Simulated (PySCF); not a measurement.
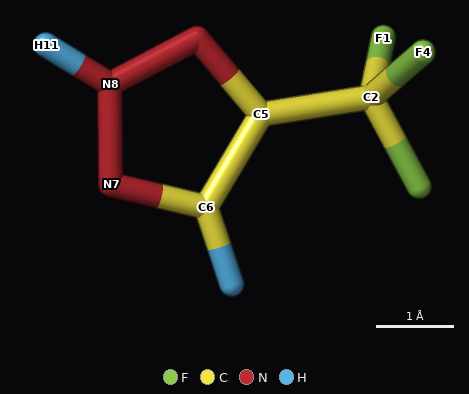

Figure 1. The structure (stick view, seen at a tilt; atoms are numbered from 1 in the order of the input). Bond lengths as drawn: C–C 1.41 to 1.49 Å, C–F 1.34 Å, C–H 1.07 Å, C–N 1.32 to 1.33 Å, H–N 1.01 Å and N–N 1.30 to 1.31 Å.

Excited-state calculation, with input and output: C3H2F3N3

C3H2F3N3, SMILES FC(F)(F)c1cn[nH]n1, computed with TDDFT PBE0/pcSseg-1, vertical, gas phase, core orbitals frozen in the response (PySCF 2.14.0).

The geometry comes from this level: GFN2-xTB. It belongs to a series of runs on one base structure; here: PBE0/pcSseg-1; 6 states.

### Log
```
coarse grid: 10944 points
cycle   1  E = -578.4179357965  dE =  1.990e+00  |g| = 9.285e-01  |ddm| = 3.324e+00
cycle   2  E = -578.2700887844  dE =  1.478e-01  |g| = 1.379e+00  |ddm| = 1.249e+00
cycle   3  E = -578.5686017201  dE = -2.985e-01  |g| = 6.104e-02  |ddm| = 7.398e-01
cycle   4  E = -578.5687552977  dE = -1.536e-04  |g| = 5.162e-02  |ddm| = 8.509e-02
cycle   5  E = -578.5693015825  dE = -5.463e-04  |g| = 1.645e-02  |ddm| = 5.096e-02
cycle   6  E = -578.5693528247  dE = -5.124e-05  |g| = 4.723e-03  |ddm| = 1.431e-02
cycle   7  E = -578.5693571806  dE = -4.356e-06  |g| = 1.277e-03  |ddm| = 3.508e-03
final grid: 112160 points
cycle   8  E = -578.6357878354  dE = -4.299e-05  |g| = 7.011e-03  |ddm| = 3.030e-02
cycle   9  E = -578.6357802531  dE =  7.582e-06  |g| = 9.614e-03  |ddm| = 1.267e-02
cycle  10  E = -578.6357976209  dE = -1.737e-05  |g| = 1.529e-03  |ddm| = 7.077e-03
cycle  11  E = -578.6357981226  dE = -5.017e-07  |g| = 5.143e-04  |ddm| = 1.535e-03
cycle  12  E = -578.6357981710  dE = -4.838e-08  |g| = 1.405e-04  |ddm| = 3.906e-04
cycle  13  E = -578.6357981739  dE = -2.893e-09  |g| = 4.412e-05  |ddm| = 1.175e-04
cycle  14  E = -578.6357981743  dE = -3.504e-10  |g| = 1.972e-05  |ddm| = 4.833e-05
```

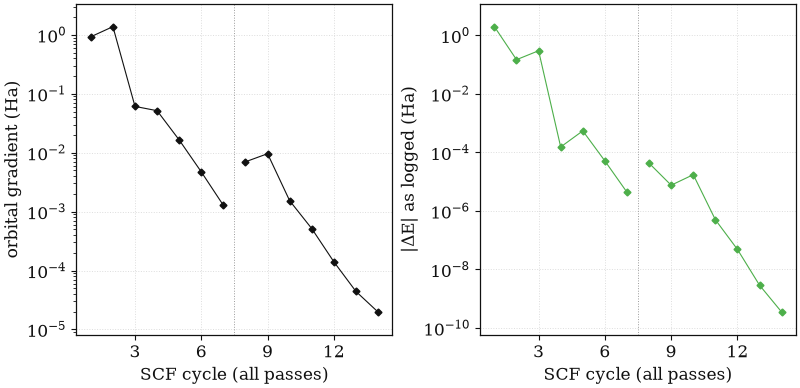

Figure 2. Convergence of the self-consistent field: orbital gradient and size of the energy change against the SCF cycle. The dotted line marks the change from a coarse to the final integration grid. The first 7 cycles use a coarse grid, the final grid takes over at cycle 8, and the field converges after 14 cycles in all.

```
converged SCF energy = -578.6357981743

Static polarisability (au): isotropic 46.249, principal 29.298 50.629 58.819

Singlet excitations
state   eV       nm        f      main configurations
  1   6.3637    194.8   0.00000   H-2->L 0.98
  2   6.9687    177.9   0.08486   H->L 0.85, H-1->L+1 0.12
  3   7.3888    167.8   0.01858   H-3->L 0.85, H-2->L+1 0.14
  4   7.7082    160.8   0.02157   H-1->L 0.72, H->L+1 0.22
  5   7.8590    157.8   0.00051   H-2->L+1 0.84, H-3->L 0.14
  6   8.5408    145.2   0.28935   H->L+1 0.71, H-1->L 0.20

Triplet excitations (Tamm-Dancoff, eV): 5.0702 5.3363
```

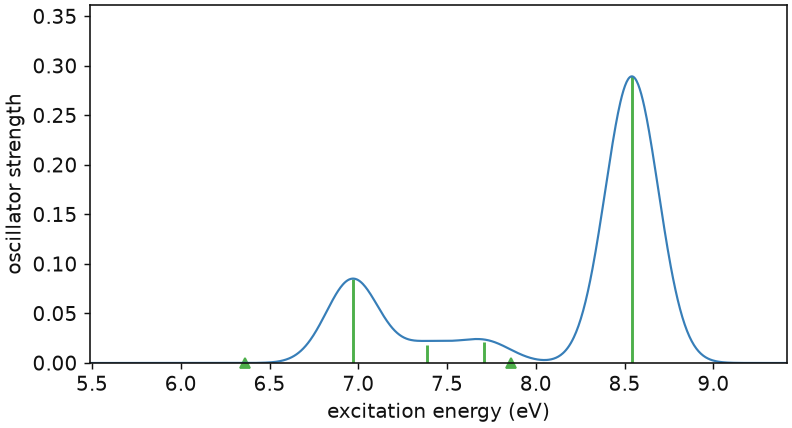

Figure 3. Computed excitations as sticks (degenerate states added up, dark ones marked on the axis), with a Gaussian envelope of 0.35 eV full width at half maximum, scaled to the tallest. Of the 6 states the lowest lies at 6.36 eV (f = 0.000); the strongest line is at 8.54 eV, or 145 nm (f = 0.289).

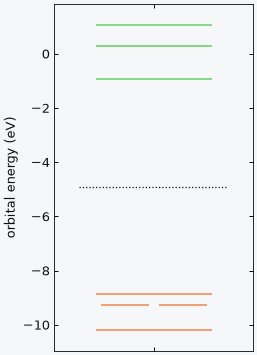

Figure 4. Orbital energies near the frontier; the dotted line parts filled from empty levels, and levels within 0.02 eV of each other stand side by side. Highest filled −8.87 eV, lowest empty −0.92 eV, 7.95 eV apart.

The run was set up as follows.

### Input file
```
{"job": {"kind": "uv", "xc": "PBE0", "basis": "pcSseg-1", "nstates": 6, "ntriplets": 2, "tda": false}, "charge": 0, "multiplicity": 1}
F     -1.968697    -1.181155    -0.987512
C     -1.606261    -0.313229    -0.032407
F     -2.267934     0.828424    -0.278488
F     -2.083773    -0.792434     1.124880
C     -0.136047    -0.084835     0.005933
C      0.581071     1.110985    -0.173124
N      1.863627     0.824725    -0.051503
N      1.898337    -0.463035     0.185113
N      0.738490    -1.059106     0.230632
H      0.222460     2.097637    -0.372627
H      2.764151    -0.965306     0.323138
```

The first line tells a small driver script what to run in PySCF; the rest is the geometry in Å.

Launch command:
```bash
OMP_NUM_THREADS=1 python <driver script> task.json out
```

### Key numbers

| quantity | value |
| --- | --- |
| outcome | converged |
| total energy | −578.635798 hartree |
| HOMO | −8.87 eV |
| LUMO | −0.92 eV |
| dipole moment | 2.57 D |
| mean polarisability | 46.25 a.u. |
| lowest singlet excitation | 6.36 eV |
| hardware | 1 CPU thread, shared host |
| wall time | 24 s |
| peak memory | 0.81 GiB |

### Notes

Settings noted for this run: PBE0/pcSseg-1; 6 states.

Hardware used: one thread of Arm Neoverse V2. The machine was shared with other jobs.
